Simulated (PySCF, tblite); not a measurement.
# C6H12F2Ge: geometry, infrared bands and NMR shifts

Aim: predict the infrared bands and NMR shifts of C6H12F2Ge (`C[C@@]1(F)CCC[C@H](F)[GeH2]1`).

Programs: tblite 0.8.0 and PySCF 2.14.0, with density-fitted response routines of our own. Each step states its level of theory. These are calculated values for one molecule in the gas phase, unless marked as measured. Atoms count from 0, in the outputs and in this text.

## 1. Starting geometry

21 atoms, charge 0, multiplicity 1; geometry from: force field or distance geometry start.

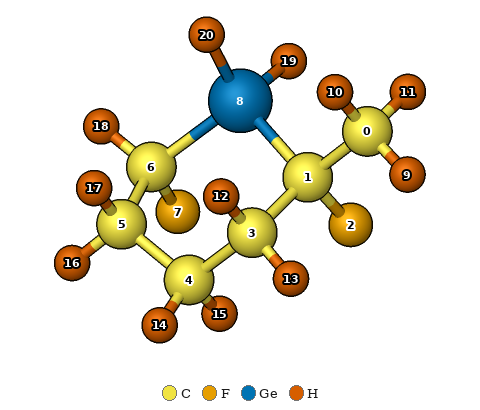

The starting geometry (carbon yellow, fluorine amber, germanium blue, hydrogen orange), atoms numbered; sticks join atoms by distance.

## 2. Geometry optimisation with GFN2-xTB

The job: settings as JSON, then the geometry in Å.

```
{"job": {"kind": "relax", "xc": "GFN2-xTB", "basis": "xTB"}, "charge": 0, "multiplicity": 1}
C     -2.516600     0.302400    -0.347600
C     -1.172300    -0.142900     0.181000
F     -1.363400    -0.986100     1.279600
C     -0.371900    -0.890500    -0.901500
C      1.024600    -1.346600    -0.410100
C      1.998900    -0.169100    -0.235800
C      1.658600     0.722100     0.962900
F      1.761500    -0.001900     2.144900
Ge    -0.144600     1.400800     0.784300
H     -3.125200    -0.575400    -0.667100
H     -2.398800     0.988300    -1.213900
H     -3.095300     0.832900     0.449600
H     -0.271100    -0.260700    -1.789800
H     -0.937900    -1.805500    -1.193100
H      1.445900    -2.014700    -1.187500
H      0.942900    -1.931200     0.534900
H      3.027400    -0.574100    -0.078800
H      2.028200     0.442700    -1.158200
H      2.363000     1.577800     1.021000
H     -0.681800     1.947700     2.137900
H     -0.181000     2.500800    -0.313300
```

Run with:

```bash
$ OMP_NUM_THREADS=1 python probes_run.py task.json out
```

This one command runs all jobs of the session in turn.

The program printed:

```text
step      E/eV     max force
  0    -825.87438    1.580
  1    -825.99572    0.764
  2    -826.04208    0.421
  3    -826.05426    0.358
  4    -826.06688    0.245
  5    -826.07277    0.184
  6    -826.08023    0.236
  7    -826.08721    0.231
  8    -826.09323    0.183
  9    -826.09632    0.106
 10    -826.09826    0.092
 11    -826.10029    0.131
 12    -826.10264    0.114
 13    -826.10462    0.102
 14    -826.10606    0.084
 15    -826.10742    0.094
 16    -826.10913    0.103
 17    -826.11097    0.098
 18    -826.11247    0.074
 19    -826.11360    0.077
 20    -826.11474    0.087
 21    -826.11608    0.096
 22    -826.11730    0.077
 23    -826.11808    0.053
 24    -826.11859    0.048
 25    -826.11906    0.068
 26    -826.11951    0.058
 27    -826.11984    0.037
 28    -826.12006    0.033
 29    -826.12027    0.041
 30    -826.12052    0.056
 31    -826.12081    0.052
 32    -826.12104    0.035
 33    -826.12121    0.037
 34    -826.12136    0.035
 35    -826.12152    0.036
 36    -826.12172    0.039
 37    -826.12192    0.032
 38    -826.12212    0.038
 39    -826.12236    0.036
 40    -826.12266    0.048
 41    -826.12305    0.060
 42    -826.12343    0.052
 43    -826.12375    0.046
 44    -826.12400    0.039
 45    -826.12426    0.037
 46    -826.12456    0.051
 47    -826.12488    0.052
 48    -826.12518    0.040
 49    -826.12544    0.036
 50    -826.12568    0.032
 51    -826.12589    0.026
 52    -826.12606    0.030
 53    -826.12623    0.027
 54    -826.12641    0.034
 55    -826.12661    0.033
 56    -826.12680    0.027
 57    -826.12691    0.018
 58    -826.12698    0.015
 59    -826.12703    0.016
 60    -826.12708    0.018
 61    -826.12713    0.015
 62    -826.12718    0.013
 63    -826.12723    0.016
 64    -826.12728    0.020
 65    -826.12733    0.021
 66    -826.12739    0.016
 67    -826.12744    0.018
 68    -826.12750    0.020
 69    -826.12758    0.022
 70    -826.12765    0.022
 71    -826.12770    0.016
 72    -826.12774    0.016
 73    -826.12779    0.017
 74    -826.12785    0.018
 75    -826.12792    0.019
 76    -826.12800    0.017
 77    -826.12807    0.017
 78    -826.12813    0.014
 79    -826.12817    0.013
 80    -826.12821    0.014
 81    -826.12824    0.015
 82    -826.12828    0.014
 83    -826.12832    0.015
 84    -826.12835    0.013
 85    -826.12838    0.009
```

Along the way: (not every step is listed)

| step | energy from step 0 (eV) | largest force (eV/Å) |
| --- | --- | --- |
| 0 | 0.0000 | 1.5798 |
| 1 | -0.1213 | 0.7640 |
| 2 | -0.1677 | 0.4212 |
| 3 | -0.1799 | 0.3582 |
| 4 | -0.1925 | 0.2451 |
| 5 | -0.1984 | 0.1841 |
| 6 | -0.2059 | 0.2359 |
| 7 | -0.2128 | 0.2311 |
| 8 | -0.2188 | 0.1826 |
| 15 | -0.2330 | 0.0938 |
| 22 | -0.2429 | 0.0773 |
| 29 | -0.2459 | 0.0408 |
| 36 | -0.2473 | 0.0390 |
| 43 | -0.2494 | 0.0458 |
| 50 | -0.2513 | 0.0324 |
| 57 | -0.2525 | 0.0181 |
| 64 | -0.2529 | 0.0199 |
| 71 | -0.2533 | 0.0164 |
| 78 | -0.2538 | 0.0144 |
| 80 | -0.2538 | 0.0136 |
| 81 | -0.2539 | 0.0151 |
| 82 | -0.2539 | 0.0144 |
| 83 | -0.2539 | 0.0147 |
| 84 | -0.2540 | 0.0130 |
| 85 | -0.2540 | 0.0088 |

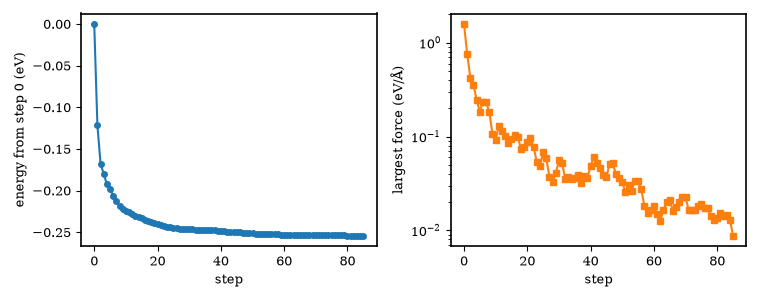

Energy and force, step by step.

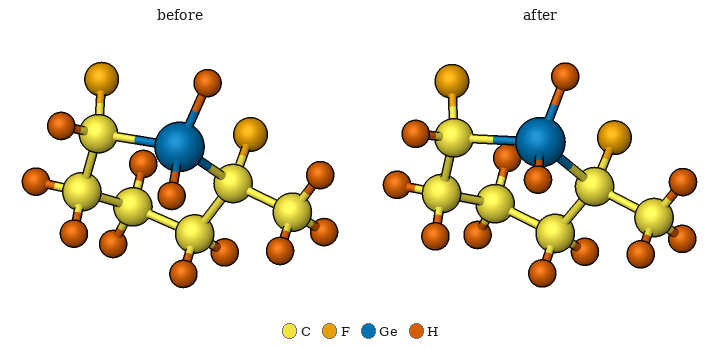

Before and after, at one scale.

Close pairs (by a distance rule), those that changed most:

| bond | before (Å) | after (Å) | change (Å) |
| --- | --- | --- | --- |
| C6–Ge8 | 1.935 | 1.998 | +0.063 |
| Ge8–H19 | 1.556 | 1.498 | -0.058 |
| C1–Ge8 | 1.950 | 2.007 | +0.057 |
| Ge8–H20 | 1.554 | 1.510 | -0.044 |
| C0–H11 | 1.119 | 1.088 | -0.031 |
| C0–H9 | 1.115 | 1.089 | -0.026 |
| C0–H10 | 1.111 | 1.087 | -0.024 |
| C5–H16 | 1.116 | 1.093 | -0.023 |

The final coordinates are the input of the step that follows.

## 3. Infrared spectrum with GFN2-xTB

The job: settings as JSON, then the geometry in Å.

```
{"job": {"kind": "ir", "xc": "GFN2-xTB", "basis": "xTB"}, "charge": 0, "multiplicity": 1}
C     -2.552816     0.284151    -0.453088
C     -1.204899    -0.114178     0.119300
F     -1.449026    -0.951340     1.220617
C     -0.373131    -0.901691    -0.885702
C      0.989179    -1.331675    -0.338435
C      2.012119    -0.196486    -0.271067
C      1.744150     0.774202     0.868342
F      1.954957     0.130651     2.082388
Ge    -0.149966     1.410961     0.887175
H     -3.089801    -0.593829    -0.810089
H     -2.409382     0.975661    -1.279580
H     -3.151464     0.771402     0.314071
H     -0.238593    -0.280632    -1.776079
H     -0.936728    -1.792808    -1.177625
H      1.387072    -2.118495    -0.983025
H      0.859074    -1.755464     0.659664
H      3.010310    -0.622610    -0.138043
H      2.006503     0.370186    -1.206635
H      2.470672     1.594186     0.848137
H     -0.590949     1.716527     2.285659
H     -0.296202     2.648223     0.033545
```

The program printed:

```text
mode    cm-1     km/mol
  1      44.1      0.41
  2     109.3      0.65
  3     174.3      0.40
  4     189.0      4.24
  5     205.2      1.61
  6     228.7      1.67
  7     243.9     14.03
  8     252.8      3.26
  9     284.1      5.64
 10     337.6      1.83
 11     413.0      5.57
 12     432.8     61.22
 13     479.4     21.78
 14     518.2      1.38
 15     540.8      3.72
 16     584.5     18.65
 17     598.7     67.52
 18     668.8    157.16
 19     791.1    185.58
 20     822.0     19.21
 21     848.6      2.32
 22     874.5     32.35
 23     919.4     18.08
 24     949.0     11.11
 25     961.2     24.28
 26    1021.7     12.98
 27    1052.8     14.40
 28    1104.0      7.04
 29    1107.8     24.27
 30    1134.0     18.58
 31    1147.2      2.52
 32    1171.2      5.33
 33    1182.9      8.49
 34    1250.3      3.05
 35    1254.6      9.79
 36    1279.6      5.18
 37    1338.7      0.38
 38    1345.8      0.63
 39    1355.0      0.15
 40    1397.7      8.58
 41    1459.5      0.29
 42    1468.5      3.28
 43    1472.9      5.24
 44    1484.6      4.58
 45    1486.0      6.59
 46    1927.7    305.28
 47    2043.5    406.66
 48    2897.8     42.91
 49    2947.6     18.87
 50    2953.2     55.97
 51    2957.2     27.07
 52    2964.6     31.06
 53    2978.8     69.80
 54    2992.9     28.34
 55    3012.5     35.74
 56    3025.4     18.20
 57    3033.9     24.54
```

Which atoms move in the most intense modes:

| cm⁻¹ | km/mol | atoms |
| --- | --- | --- |
| 433 | 61.2 | H19 27 %, H20 27 %, Ge8 11 % |
| 599 | 67.5 | H19 80 % |
| 669 | 157.2 | H20 46 %, C6 25 % |
| 791 | 185.6 | H20 49 %, H19 46 % |
| 1928 | 305.3 | H20 86 %, H19 13 % |
| 2044 | 406.7 | H19 86 %, H20 13 % |
| 2953 | 56.0 | H17 65 %, H16 11 % |
| 2979 | 69.8 | H14 66 %, H15 12 % |

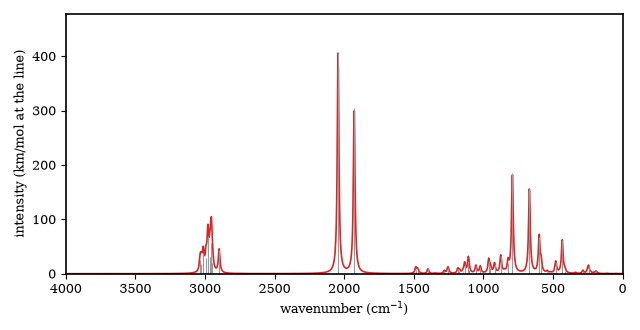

The infrared spectrum from these modes, unscaled. Lines are broadened to a width of 14 cm⁻¹ (Lorentzian).

## 4. Shielding tensors: PBE0/pcSseg-1

The job, as its differences from that of step 3:

```diff
@@ -1,2 +1,2 @@
-{"job": {"kind": "ir", "xc": "GFN2-xTB", "basis": "xTB"}, "charge": 0, "multiplicity": 1}
+{"job": {"kind": "nmr", "xc": "PBE0", "basis": "pcSseg-1"}, "charge": 0, "multiplicity": 1}
 C     -2.552816     0.284151    -0.453088
```

Method: GIAO PBE0/pcSseg-1 NMR shielding, non-relativistic, gas phase.

The program printed:

```text
coarse grid: 78760 points
cycle   1  E = -2511.4188013040  dE =  2.732e-01  |g| = 1.066e+00  |ddm| = 4.089e+00
cycle   2  E = -2511.3341275404  dE =  8.467e-02  |g| = 1.276e+00  |ddm| = 1.413e+00
cycle   3  E = -2511.5369402116  dE = -2.028e-01  |g| = 1.764e-01  |ddm| = 9.404e-01
cycle   4  E = -2511.5411008873  dE = -4.161e-03  |g| = 6.534e-02  |ddm| = 1.405e-01
cycle   5  E = -2511.5417267335  dE = -6.258e-04  |g| = 8.111e-03  |ddm| = 4.925e-02
cycle   6  E = -2511.5417383683  dE = -1.163e-05  |g| = 3.215e-03  |ddm| = 9.817e-03
cycle   7  E = -2511.5417406069  dE = -2.239e-06  |g| = 6.514e-04  |ddm| = 2.957e-03
final grid: 167960 points
cycle   8  E = -2511.5417495156  dE = -6.620e-08  |g| = 8.519e-04  |ddm| = 2.851e-03
cycle   9  E = -2511.5417493823  dE =  1.333e-07  |g| = 1.210e-03  |ddm| = 1.662e-03
cycle  10  E = -2511.5417496611  dE = -2.788e-07  |g| = 8.522e-05  |ddm| = 9.003e-04
cycle  11  E = -2511.5417496626  dE = -1.497e-09  |g| = 1.854e-05  |ddm| = 9.370e-05
cycle  12  E = -2511.5417496626  dE = -5.457e-11  |g| = 3.423e-06  |ddm| = 1.513e-05
converged SCF energy = -2511.5417496626

GIAO shielding tensors (ppm)
atom      isotropic    diamagn.    paramagn.     s11        s22        s33       span
  0 C      156.597     246.080     -89.483    138.422    145.545    185.823     47.401
  1 C       89.059     245.993    -156.935     56.304     64.409    146.464     90.160
  2 F      365.810     478.372    -112.561    327.734    363.831    405.866     78.132
  3 C      141.015     249.029    -108.015    132.588    135.116    155.339     22.751
  4 C      166.359     247.154     -80.795    154.030    169.088    175.958     21.928
  5 C      148.106     248.203    -100.097    139.576    149.060    155.683     16.107
  6 C       95.574     246.126    -150.552     54.723     77.521    154.479     99.756
  7 F      409.124     475.843     -66.719    337.350    441.171    448.852    111.502
  8 Ge    1497.743    2754.252   -1256.509   1427.234   1506.334   1559.660    132.426
  9 H       30.122      28.745       1.376     26.225     27.853     36.287     10.062
 10 H       30.565      29.371       1.193     26.643     28.536     36.514      9.871
 11 H       29.739      28.863       0.876     25.104     28.241     35.872     10.769
 12 H       30.365      32.317      -1.952     26.709     29.726     34.661      7.952
 13 H       29.496      31.444      -1.948     24.412     29.165     34.910     10.498
 14 H       30.160      30.100       0.061     23.642     28.623     38.217     14.575
 15 H       29.182      30.936      -1.753     26.741     27.951     32.855      6.114
 16 H       29.108      28.666       0.442     23.932     27.275     36.116     12.183
 17 H       30.346      30.780      -0.434     27.047     28.179     35.811      8.764
 18 H       26.315      29.342      -3.027     23.484     25.719     29.743      6.259
 19 H       27.658      29.154      -1.496     21.669     22.270     39.034     17.365
 20 H       27.695      29.558      -1.863     21.420     22.662     39.003     17.583
```

Run time: 78 s. Hardware: 1 thread of Arm Neoverse V1, shared host; peak memory 1.1 GiB.

Shifts follow as δ = σ(reference) − σ, with reference shieldings (ppm) from runs at the same level and on the same kind of geometry: 1H TMS 31.72, 13C TMS 186.9, 19F CFCl3 170.9, 73Ge GeMe4 1331. The references are single molecules in the gas phase, so shifts against H2O, NH3, PH3, H3PO4 or CFCl3 are not on the usual liquid scales and can be off by tens of ppm. Atoms listed in one row are averaged.

| atoms | environment | σ (ppm) | δ (ppm) |
| --- | --- | --- | --- |
| C1 | fully substituted sp3 carbon bonded to F and Ge | 89.1 | 97.9 |
| C6 | sp3 CH bonded to F and Ge | 95.6 | 91.4 |
| C3 | sp3 CH2 in a ring | 141.0 | 45.9 |
| C5 | sp3 CH2 in a ring | 148.1 | 38.8 |
| C0 | methyl carbon | 156.6 | 30.3 |
| C4 | sp3 CH2 in a ring | 166.4 | 20.6 |
| H18 | hydrogen on an sp3 CH bonded to F and Ge | 26.32 | 5.40 |
| H19 | hydrogen on a germanium bonded to 2 C, in a 6-membered ring | 27.66 | 4.06 |
| H20 | hydrogen on a germanium bonded to 2 C, in a 6-membered ring | 27.70 | 4.02 |
| H16 | hydrogen on an sp3 CH2 in a ring | 29.11 | 2.61 |
| H15 | hydrogen on an sp3 CH2 in a ring | 29.18 | 2.53 |
| H13 | hydrogen on an sp3 CH2 in a ring | 29.50 | 2.22 |
| H9, H10, H11 | hydrogen on a methyl carbon | 30.14 | 1.58 |
| H14 | hydrogen on an sp3 CH2 in a ring | 30.16 | 1.56 |
| H17 | hydrogen on an sp3 CH2 in a ring | 30.35 | 1.37 |
| H12 | hydrogen on an sp3 CH2 in a ring | 30.37 | 1.35 |
| F2 | fluorine on an sp3 carbon | 365.8 | -194.9 |
| F7 | fluorine on an sp3 carbon | 409.1 | -238.2 |
| Ge8 | germanium bonded to 2 C, 2 H, in a 6-membered ring | 1498 | -167 |

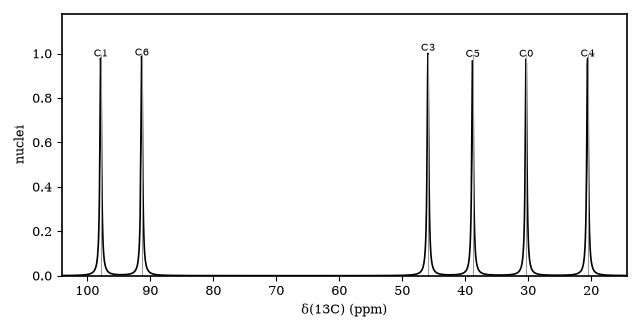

13C lines at the computed shifts, without couplings. Lines are broadened to a width of 0.31 ppm (Lorentzian).

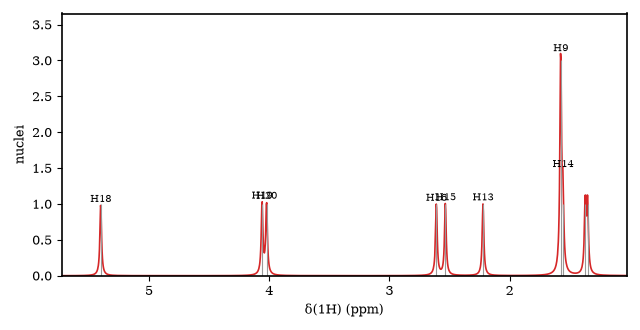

1H lines at the computed shifts, without couplings. Lines are broadened to a width of 0.02 ppm (Lorentzian).

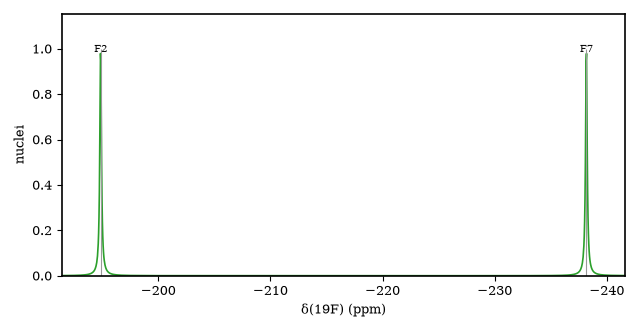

19F lines at the computed shifts, without couplings. Lines are broadened to a width of 0.17 ppm (Lorentzian).

The run also stored atomic charges by several schemes (e):

| atoms | Mulliken | IAO | Hirshfeld | ESP fit |
| --- | --- | --- | --- | --- |
| C0 | -0.16 | -0.43 | -0.13 | -0.65 |
| C1 | -0.25 | 0.11 | 0.04 | 0.47 |
| F2 | -0.34 | -0.34 | -0.11 | -0.28 |
| C3 | -0.16 | -0.27 | -0.08 | -0.29 |
| C4 | -0.21 | -0.27 | -0.08 | 0.06 |
| C5 | -0.22 | -0.27 | -0.08 | -0.23 |
| C6 | -0.06 | -0.04 | -0.01 | 0.14 |
| F7 | -0.34 | -0.33 | -0.12 | -0.24 |
| Ge8 | 0.50 | 0.58 | 0.31 | 0.14 |

ESP fit charges:

C0 -0.65; C1 0.47; F2 -0.28; C3 -0.29; C4 0.06; C5 -0.23; C6 0.14; F7 -0.24; Ge8 0.14; H9 0.18; H10 0.16; H11 0.18; H12 0.09; H13 0.09; H14 0.03; H15 0.04; H16 0.09; H17 0.07; H18 0.06; H19 -0.03; H20 -0.08

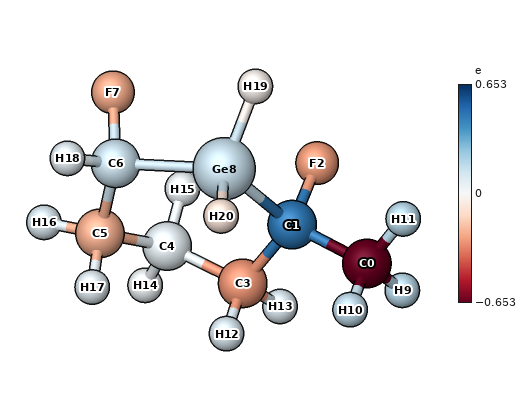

ESP fit charges, as colours on the atoms.

Mayer bond orders: C0–C1 1.03, C1–F2 0.79, C1–C3 0.97, C3–C4 1.03, C4–C5 1.03, C5–C6 1.01, C6–F7 0.81, C6–Ge8 0.86, Ge8–C1 0.83.

Ring of atoms C1, C3, C4, C5, C6, Ge8: NICS(0) -0.9, NICS(1) -1.4, NICS(1)zz 4.7 ppm (means of both faces).

The fields below are evaluated on a grid from the run's orbitals.

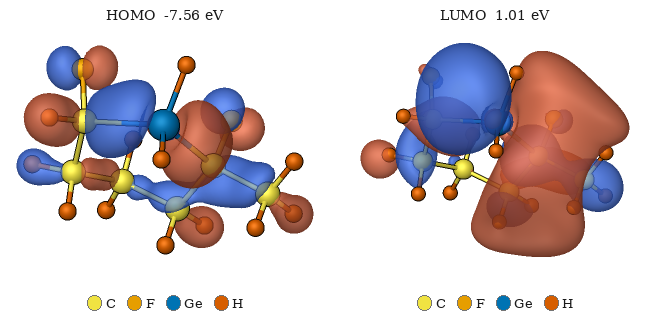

PBE0/pcSseg-1 orbitals near the gap, drawn at the value that encloses 70 % of each; the two colours are the two signs.

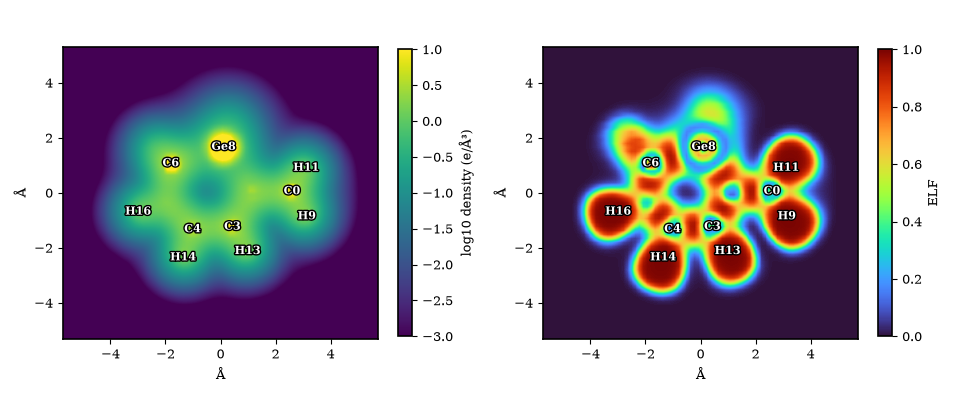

Density (left) and ELF (right) in a plane through or near 10 of the atoms.

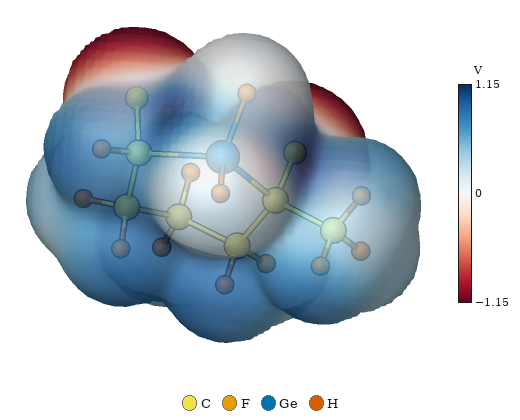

The potential that a unit positive charge feels on the 0.002 e/bohr³ surface, from -1.15 V near F7 to 1.00 V near H20.

## 5. Results

```
                                                              quantity                                                           value
                             strongest single infrared mode (GFN2-xTB)                                           2044 cm⁻¹, 407 km/mol
                                          zero-point energy (GFN2-xTB)                                                  102.5 kcal/mol
                                13C shifts against TMS (PBE0/pcSseg-1)                          97.9, 91.4, 45.9, 38.8, 30.3, 20.6 ppm
1H shifts against TMS (PBE0/pcSseg-1, means over atoms taken as alike)  5.40, 4.06, 4.02, 2.61, 2.53, 2.22, 1.58, 1.56, 1.37, 1.35 ppm
                              19F shifts against CFCl3 (PBE0/pcSseg-1)                                              -194.9, -238.2 ppm
                             73Ge shifts against GeMe4 (PBE0/pcSseg-1)                                                        -167 ppm
                                 surface potential, least and greatest                                              -1.15 V and 1.00 V
```

The optimisation took 85 steps and gained 0.254 eV; among the close pairs (by a distance rule), C6–Ge8 changed most, from 1.935 to 1.998 Å. No mode is imaginary among the 57: a minimum at this level. The strongest single mode, at 2044 cm⁻¹, moves mainly H19. Unscaled tight-binding wavenumbers are off by several per cent, some by more. Its intensities can rank the bands wrongly. The most deshielded hydrogen is H18 (hydrogen on an sp3 CH bonded to F and Ge), at 5.40 ppm: its carbon carries F, an electronegative neighbour. At PBE0/pcSseg-1: Shielding is most anisotropic at Ge8 (span 132 ppm, paramagnetic term -1257 ppm). Spin-orbit coupling is left out, which matters for shieldings and couplings at and beside the heavy atoms.
